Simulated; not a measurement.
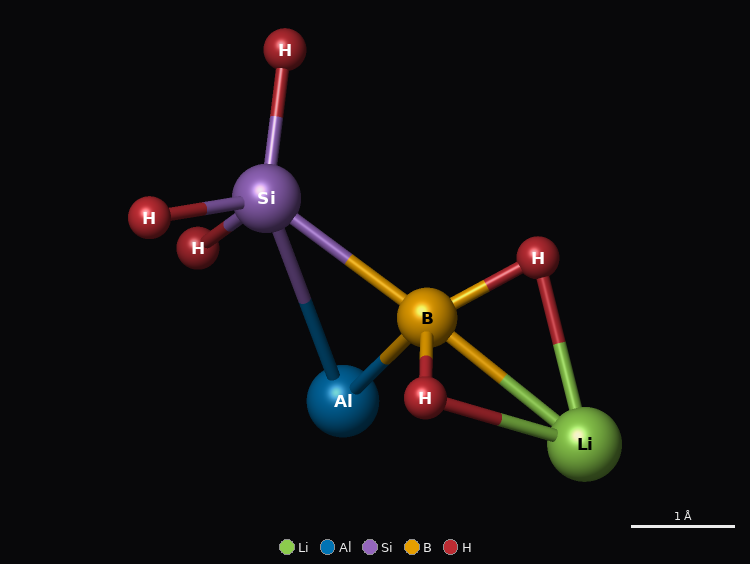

Rendered structure (ball-and-stick style).

The computed structure is the end point of a PBE0-D4/def2-TZVP optimisation. No frequency run is at hand to confirm it as a minimum.

Count the atoms of each element.

AlBH₅LiSi, 9 atoms: 1 aluminium, 1 boron, 5 hydrogen, 1 lithium and 1 silicon.

Give the symmetry (Schoenflies symbol).

Cs.

The PBE0-D4/def2-TZVP run behind this (9 atoms in its input) needed 32 s on 2 threads of Arm Neoverse V1. The host was shared, and the program was a development build.
